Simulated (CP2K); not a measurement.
# PM6 run of C2H5SSi (SMILES CC([SiH2])=S)

What is the vertical electron affinity of C2H5SSi at PM6? 

Program for the calculation: CP2K 2026.2.

2 further runs of the same task are left out: 1 that didn't finish, 1 set aside as unsound or not needed.

## 1. Starting point

The species is C2H5SSi (9 atoms), meant as a doublet with charge 0. As SMILES, `CC([SiH2])=S`. The shape is that of a GFN2-xTB optimisation.

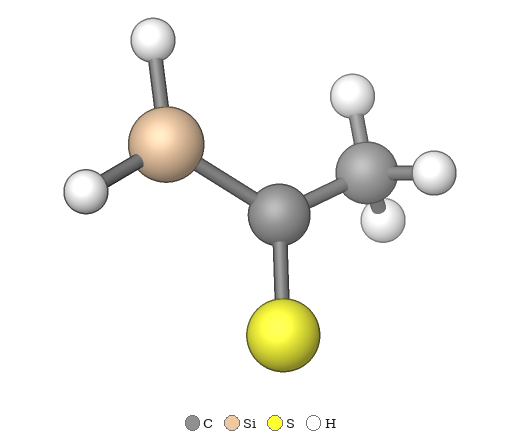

The structure, seen from a chosen angle (carbon grey, silicon light orange, sulfur yellow, hydrogen white).

## 2. Energy and forces at PM6

The input, run.inp:

```
&FORCE_EVAL
   METHOD QUICKSTEP
   &DFT
      CHARGE 0
      MULTIPLICITY 2
      UKS T
      &QS
         METHOD PM6
         EPS_DEFAULT 1.0E-10
         &SE
            &COULOMB
               CUTOFF [angstrom] 50
               RC_RANGE [angstrom] 0
            &END COULOMB
            &EXCHANGE
               CUTOFF [angstrom] 50
               RC_RANGE [angstrom] 0
            &END EXCHANGE
         &END SE
      &END QS
      &POISSON
         PERIODIC NONE
         POISSON_SOLVER ANALYTIC
      &END POISSON
      &SCF
         SCF_GUESS ATOMIC
         EPS_SCF 1.0E-07
         MAX_SCF 80
         ADDED_MOS 2
         &DIAGONALIZATION
            ALGORITHM STANDARD
         &END DIAGONALIZATION
         &MIXING
            METHOD DIRECT_P_MIXING
            ALPHA 0.4
         &END MIXING
      &END SCF
      &PRINT
         &MOMENTS
            PERIODIC F
            REFERENCE COM
            MAX_MOMENT 1
         &END MOMENTS
         &MO ON
            ENERGIES T
            OCCUPATION_NUMBERS T
            NDIGITS 6
            &EACH
               QS_SCF 0
            &END EACH
            ADD_LAST NUMERIC
         &END MO
         &HIRSHFELD OFF
         &END HIRSHFELD
      &END PRINT
   &END DFT
   &SUBSYS
      &CELL
         ABC [angstrom] 19 20.5 19.3
         PERIODIC NONE
      &END CELL
      &COORD
         SCALED T
         C    0.50518132   0.57910634   0.46582876
         C    0.48431447   0.50939073   0.47696036
         Si   0.52432447   0.45633073   0.54072150
         S    0.41992763   0.47650390   0.42800285
         H    0.52550026   0.58544537   0.41341062
         H    0.45922447   0.61058927   0.47073497
         H    0.54513342   0.59471512   0.50270492
         H    0.50090237   0.38941073   0.54704534
         H    0.58007237   0.47899902   0.58658938
      &END COORD
   &END SUBSYS
   &PRINT
      &FORCES ON
      &END FORCES
   &END PRINT
&END FORCE_EVAL
&GLOBAL
   PROJECT run
   RUN_TYPE ENERGY_FORCE
   PRINT_LEVEL MEDIUM
&END GLOBAL
```

Run with:

```console
$ OMP_NUM_THREADS=1 cp2k.psmp -i run.inp -o run.out
```

Output, shortened:

```text
CP2K| version string:                                       CP2K version 2026.2
[...]
 GLOBAL| Method name                                                        CP2K
[...]
 GLOBAL| Run type                                                   ENERGY_FORCE
[...]
                             - Atoms:                                          9
[...]
                             - Spherical basis functions:                     31
[...]
 Number of electrons:                                                         12
[...]
     1 P_Mix/Diag. 0.40E+00    0.0     0.38885907       -15.1932854491 -1.52E+01
[...]
    47 DIIS/Diag.  0.54E-07    0.0     0.00000010       -20.5039279494 -1.03E-13
  *** SCF run converged in    47 steps ***
  Core-core repulsion energy [eV]:                           1197.42040242326152
  Core Hamiltonian energy [eV]:                              -857.70043835737670
  Two-electron integral energy [eV]:                        -1795.32043612860525
  Electronic energy [eV]:                                   -1755.36065642167932
  Total energy [eV]:                                         -557.94025399841780
  Atomic reference energy [eV]:                               560.50661245251126
  Heat of formation [kcal/mol]:                                59.18163657337044
[...]
 SE_DIPOLE| Moment [Debye]         -3.96080386       0.61310093      -4.24353966
 SE_DIPOLE| Derivative [a.u.]       0.00000000       0.00000000       0.00000000
 ENERGY| Total FORCE_EVAL ( QS ) energy [hartree]            -20.503927949404513
 FORCES| Atomic forces [hartree/bohr]
 FORCES|   Atom     x               y               z               |f|
 FORCES|      1 -3.65554509E-03 -1.73918149E-02  3.30484243E-03   1.80765102E-02
 FORCES|      2  6.24489506E-03 -1.25677339E-02  1.14899998E-02   1.81374404E-02
 FORCES|      3 -1.94161503E-02  2.10334738E-02 -2.85401904E-02   4.04219790E-02
 FORCES|      4  1.23250838E-02  2.19779786E-03  1.14240141E-02   1.69483363E-02
 FORCES|      5  2.80530365E-03  2.75908700E-03 -4.99517521E-03   6.35877858E-03
 FORCES|      6 -3.57043500E-03  5.66986083E-03  7.64736926E-04   6.74389727E-03
 FORCES|      7  3.11052188E-03  5.29544262E-03  1.35989910E-03   6.29018160E-03
 FORCES|      8 -1.05730771E-03 -7.53845852E-03  2.14954238E-03   7.90991712E-03
 FORCES|      9  3.21363370E-03  5.42345210E-04  3.04233092E-03   4.45840300E-03
 FORCES| Sum    -1.38777878E-17  3.88578059E-16 -1.17961196E-16
 FORCES| Total atomic force                                       4.06325417E-16
[...]
```

Wall time 0.56 s (1 thread of Arm Neoverse N1, shared host); peak memory 0.14 GiB.

## 3. The singlet anion

The input, qs.inp:

```
&FORCE_EVAL
 METHOD Quickstep
 &DFT
  CHARGE -1
  ! Quickstep
  &QS
   METHOD PM6
   EPS_DEFAULT 1.0E-10
   &SE
    &COULOMB
     CUTOFF [angstrom] 50
     RC_RANGE [angstrom] 0
    &END COULOMB
    &EXCHANGE
     CUTOFF [angstrom] 50
     RC_RANGE [angstrom] 0
    &END EXCHANGE
   &END SE
  &END QS
  ! isolated system
  &POISSON
   PERIODIC NONE
   POISSON_SOLVER ANALYTIC
  &END POISSON
  ! SCF settings
  &SCF
   SCF_GUESS ATOMIC
   EPS_SCF 1.0E-07
   MAX_SCF 50
   &OT
    MINIMIZER DIIS
    PRECONDITIONER FULL_SINGLE_INVERSE
   &END OT
   &OUTER_SCF
    EPS_SCF 1.0E-07
    MAX_SCF 5
   &END OUTER_SCF
  &END SCF
  &PRINT
   &MOMENTS
    PERIODIC F
    REFERENCE COM
    MAX_MOMENT 1
   &END MOMENTS
   &MO_CUBES
    NLUMO 1
    NHOMO -1
    WRITE_CUBE F
   &END MO_CUBES
   &HIRSHFELD OFF
   &END HIRSHFELD
  &END PRINT
 &END DFT
 ! structure
 &SUBSYS
  &CELL
   ABC 19 20.5 19.3
   PERIODIC NONE
  &END CELL
  &COORD
   SCALED T
   C    0.50518132   0.57910634   0.46582876
   C    0.48431447   0.50939073   0.47696036
   Si   0.52432447   0.45633073   0.54072150
   S    0.41992763   0.47650390   0.42800285
   H    0.52550026   0.58544537   0.41341062
   H    0.45922447   0.61058927   0.47073497
   H    0.54513342   0.59471512   0.50270492
   H    0.50090237   0.38941073   0.54704534
   H    0.58007237   0.47899902   0.58658938
  &END COORD
 &END SUBSYS
 &PRINT
  &FORCES ON
  &END FORCES
 &END PRINT
&END FORCE_EVAL
&GLOBAL
 PROJECT qs
 RUN_TYPE ENERGY_FORCE
 PRINT_LEVEL MEDIUM
&END GLOBAL
```

Run with:

```console
$ OMP_NUM_THREADS=1 cp2k.psmp -i qs.inp -o qs.out
```

Output, shortened:

```text
CP2K| version string:                                       CP2K version 2026.2
[...]
 GLOBAL| Method name                                                        CP2K
[...]
 GLOBAL| Run type                                                   ENERGY_FORCE
[...]
                             - Atoms:                                          9
[...]
                             - Spherical basis functions:                     31
[...]
 Number of electrons:                                                         24
[...]
     1 OT DIIS     0.80E-01    0.0     0.22811353       -16.6712101874 -1.67E+01
[...]
    32 OT DIIS     0.80E-01    0.0     0.00000007       -20.5748737818 -8.95E-13
  *** SCF run converged in    32 steps ***
  Core-core repulsion energy [eV]:                           1197.42040242326152
  Core Hamiltonian energy [eV]:                              -879.54125324411189
  Two-electron integral energy [eV]:                        -1755.49987491069805
  Electronic energy [eV]:                                   -1757.29119069946114
  Total energy [eV]:                                         -559.87078827619951
  Atomic reference energy [eV]:                               560.50661245251126
  Heat of formation [kcal/mol]:                                14.66245499222052
[...]
 ENERGY| Total FORCE_EVAL ( QS ) energy [hartree]            -20.574873781780042
 FORCES| Atomic forces [hartree/bohr]
 FORCES|   Atom     x               y               z               |f|
 FORCES|      1 -2.76844723E-03 -1.39001981E-02  2.92063802E-03   1.44710032E-02
 FORCES|      2  3.51600239E-03  2.13587927E-03  2.56666821E-03   4.84892140E-03
 FORCES|      3 -3.81799008E-03  1.02588999E-02 -8.33773782E-03   1.37600853E-02
 FORCES|      4 -2.06287196E-03  1.36365454E-03 -2.82934674E-03   3.75768511E-03
 FORCES|      5  2.11052819E-03  1.28907204E-03 -4.43460132E-03   5.07757076E-03
 FORCES|      6 -3.66327099E-03  3.98156711E-03  7.26853942E-04   5.45900611E-03
 FORCES|      7  2.92351419E-03  4.16041971E-03  1.54926655E-03   5.31566122E-03
 FORCES|      8 -4.28627183E-03 -1.34837276E-02  1.41831625E-03   1.42195168E-02
 FORCES|      9  8.04880732E-03  4.19443319E-03  6.41994291E-03   1.11172045E-02
 FORCES| Sum    -7.97972799E-17  3.19189120E-16 -2.08166817E-16
 FORCES| Total atomic force                                       3.89336260E-16
[...]
```

Wall time 1.3 s (1 thread of Arm Neoverse N1, shared host); peak memory 0.14 GiB.

## 4. Summary of results

At PM6:

| quantity | value |
| --- | --- |
| doublet C2H5SSi: total energy | -20.50393 Eh |
| doublet C2H5SSi: dipole moment | 5.84 D |
| doublet C2H5SSi: HOMO energy (highest over α and β) | -7.24 eV |
| doublet C2H5SSi: LUMO energy (lowest over α and β) | -1.64 eV |
| doublet C2H5SSi: heat of formation at this unrelaxed shape | 59.2 kcal/mol |
| doublet C2H5SSi: largest force on an atom | 2.079 eV/Å |
| singlet anion: total energy | -20.57487 Eh |
| singlet anion: heat of formation at this unrelaxed shape | 14.7 kcal/mol |
| singlet anion: largest force on an atom | 0.744 eV/Å |
| vertical electron affinity (to the singlet anion) | 1.931 eV |

In words: At fixed nuclei the extra electron is bound by 1.93 eV (186 kJ/mol). The largest force (doublet C2H5SSi) is 2.08 eV/Å: the shape isn't a stationary point for this species at this level. A minimal valence basis can't be trusted even for the sign of an electron affinity.
